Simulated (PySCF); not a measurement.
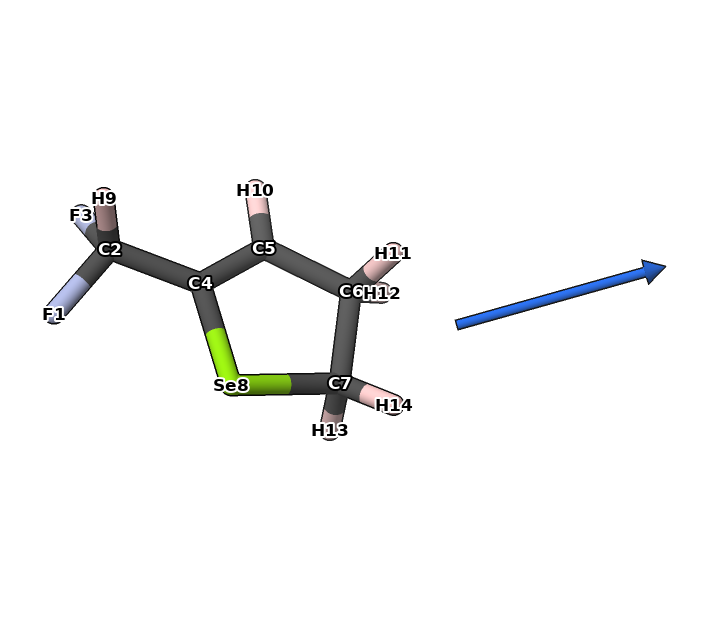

The arrow beside the molecule shows the direction of the dipole moment, from the negative to the positive end (its length means nothing). Geometry: an image of a reaction path computed with GFN2-xTB, not a minimum. Level of theory: PBE0/pcSseg-1, gas phase (PySCF 2.14.0).

Q: How large is the dipole moment?

A: 3.18 D; it points from the side of F1 to the side of H11 (the outermost atoms at the two ends).

The PBE0/pcSseg-1 NMR shielding run behind this (14 atoms in its input) took 27 s of wall time on one thread of Intel Xeon at 2.6 GHz, with a peak memory of 0.93 GiB. The host was shared with other jobs, which can slow a run.
